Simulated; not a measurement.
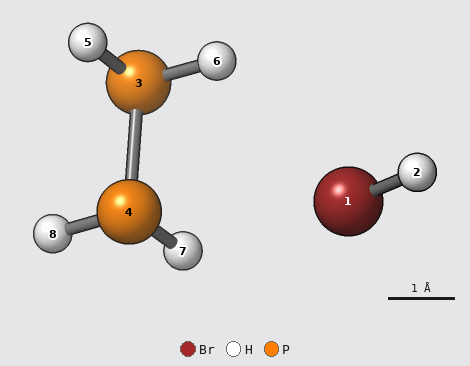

Fig. 1: The structure as given in the input (ball-and-stick view, seen at a tilt; atoms are numbered from 1 in the order of the input). Bond lengths as drawn: Br–H 1.41 Å, H–P 1.39 to 1.40 Å and P–P 2.15 Å.

## P2H5Br: single-point calculation

System: P2H5Br.
Method: CCSD(T)/def2-SVP, RHF.

The geometry comes from this level: GFN2-xTB.

**What the program printed**
```
Functional definition: HF
  name "HF"
  exchange = exact_x
  correlation = 0
these checks for a lower state are left out or cut short: cluster_reference, increment
892 factors; integrals over basis functions are off by at most 1.1e-3 eV
mean field evaluation 1: about -88606.0371 eV, gradient 1.5e1 eV
mean field evaluation 2: about -88606.0630 eV, gradient 1.5e1 eV
mean field evaluation 4: about -88607.2393 eV, gradient 1.8e0 eV
mean field evaluation 8: about -88607.2578 eV, gradient 1.2e-1 eV
mean field -88607.25793811 eV, -3256.2566690690 hartree, gradient 5.3e-6 eV, S^2 0.000000; 0 other end points of the search recorded, 0 dependent functions left out
19 core orbitals not correlated: weight in the atoms' cores, before any rotation towards them, 1.000 or more for the frozen orbitals, at most 0.000 for the correlated occupied ones
reference -88607.25793811 eV, -3256.2566690690 hartree; 16, 16 occupied and 58, 58 virtual orbitals, 892 factors
second order -13.38574947 eV of doubles, -0.00000000 eV of singles
cycle   1  -14.28821382 eV  change   -9.0e-1 eV  update   8.0e-2
cycle   2  -14.74075322 eV  change   -4.5e-1 eV  update   2.6e-2
cycle   3  -14.75400601 eV  change   -1.3e-2 eV  update   7.2e-3
cycle   4  -14.75501795 eV  change   -1.0e-3 eV  update   2.4e-3
cycle   5  -14.75448243 eV  change    5.4e-4 eV  update   8.0e-4
cycle   6  -14.75403194 eV  change    4.5e-4 eV  update   2.6e-4
cycle   7  -14.75406515 eV  change   -3.3e-5 eV  update   9.2e-5
cycle   8  -14.75408638 eV  change   -2.1e-5 eV  update   3.1e-5
perturbative correction -0.35289916 eV, -0.0129688048 hartree
Total energy: -88622.36492365 eV, -3256.8118405477 hartree
Checks for a lower state left out: cluster_reference, increment
```

This output came from the following input.

**Input**
```yaml
crystal:
  periodic: [false, false, false]
  atoms:
    - {symbol: Br, position_ang: [1.060090, -2.385560, 0.662260]}
    - {symbol: H, position_ang: [2.064950, -3.048530, 1.386890]}
    - {symbol: P, position_ang: [0.240590, 1.627340, -0.561200]}
    - {symbol: P, position_ang: [-1.302590, 0.195740, -0.110370]}
    - {symbol: H, position_ang: [0.100870, 2.303520, 0.651270]}
    - {symbol: H, position_ang: [1.271570, 0.837740, -0.055930]}
    - {symbol: H, position_ang: [-1.121080, -0.508290, -1.301320]}
    - {symbol: H, position_ang: [-2.314400, 0.978020, -0.671600]}
basis:
  gaussian:
    orbitals: def2-SVP
correlation:
  method: ccsd_t
  frozen_orbitals: {Br: 9, H: 0, P: 5}
scf:
  omitted_lower_state_checks: [cluster_reference, increment]
```

Launched with:
```bash
dft run molecule.yaml --threads 1 --pin off --max-ram 2610MiB --events-out events.jsonl --progress --plain --runs-dir runs
```

**Summary**

| quantity | value |
| --- | --- |
| outcome | converged |
| total energy | −3256.811841 hartree |
| SCF energy | −3256.256669 hartree |
| MP2 energy | −3256.748586 hartree |
| CCSD energy | −3256.798872 hartree |
| correlation energy | −0.555171 hartree |
| (T) correction | −0.012969 hartree |
| basis functions | 93 |
| T1 diagnostic | 0.008 |
| SCF solution under orbital rotations | stable |
| hardware | 1 thread of Intel Xeon @ 2.70GHz, 189 GiB of memory available, shared host |
| wall time | 9 s |
| peak memory | 0.3 GiB |
